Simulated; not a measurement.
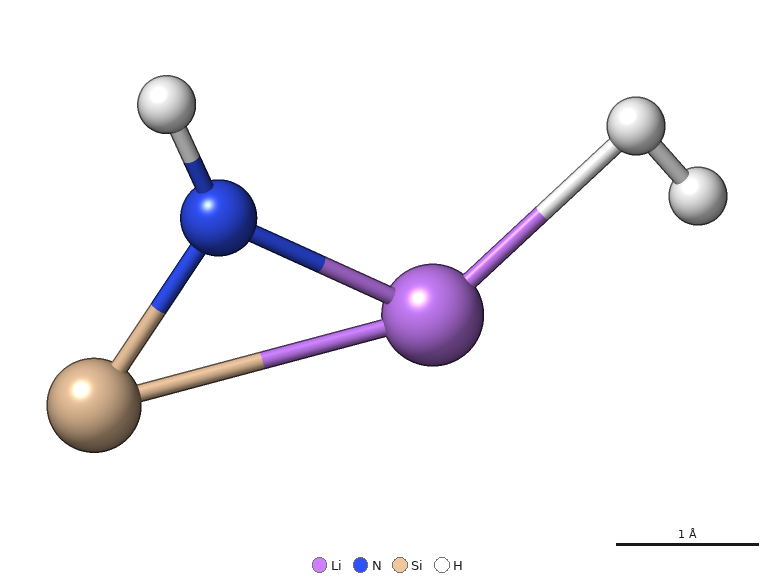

A ball-and-stick model of a molecule.

State: neutral, doublet. The computed structure is the end point of a PBE0-D4/def2-TZVP optimisation. No frequency run is at hand to confirm it as a minimum.

### Give the formula.

H₃LiNSi, 6 atoms: 3 hydrogen, 1 lithium, 1 nitrogen and 1 silicon.

### Give the symmetry (Schoenflies symbol).

Cs.

### How many atoms are distinct by symmetry?

6: 1 Li, 1 N, 1 Si, 1 H, 1 H, 1 H.

### How many bonds of each kind are drawn?

1 Li–N, 1 N–Si, 1 Li–H, 1 Li–Si, 1 H–H, 1 N–H. Sticks follow a distance rule.

Time and hardware: the PBE0-D4/def2-TZVP run behind this (6 atoms in its input) took 13 s of wall time on 2 threads of Intel Xeon 6975P-C. The host was shared, and the program was a development build.
